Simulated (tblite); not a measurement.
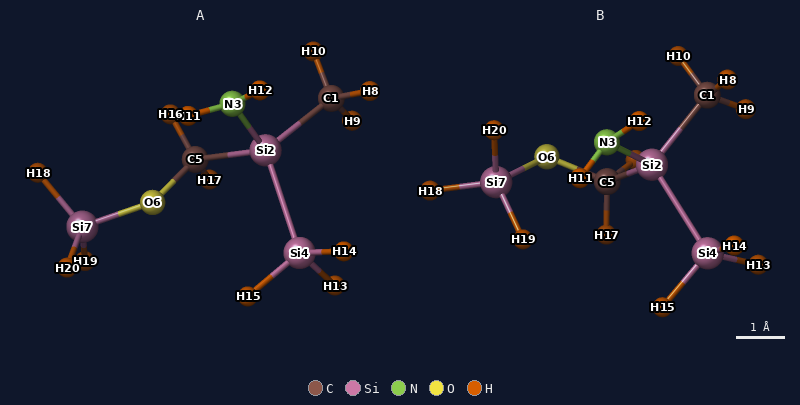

Two geometries of C2H13NOSi3, drawn at one scale. One is the start of a relaxation, the other its converged end. Style: ball-and-stick. Shown at a tilt.

All numbers below come from tblite, GFN2-xTB geometry optimisation, gas phase. 

### Which one is relaxed?

Structure A is the relaxed one. The energy falls by 106.4 kJ/mol in 297 geometry steps. H20 moves most after the best rigid fit: 2.94 Å. By element the largest moves are H 2.94 Å, O 1.60 Å, Si 1.06 Å, N 0.96 Å, C 0.74 Å. Some distances before and after: Si2–Si7 3.295 → 4.264 Å, Si2–C5 1.823 → 1.915 Å, O6–Si7 1.704 → 1.616 Å, Si2–Si4 2.247 → 2.326 Å. Among the angles between lasting bonds that change: C5–O6–Si7 113.3° → 129.4°, N3–Si2–C5 116.8° → 102.2°, Si2–C5–O6 117.8° → 104.7°. Among other motions, groups turn about C5–O6 by about 130°, Si2–C5 by about 85°, O6–Si7 by about 80°. The run took 3 s on 1 thread of Arm Neoverse V1, with other jobs on the host.
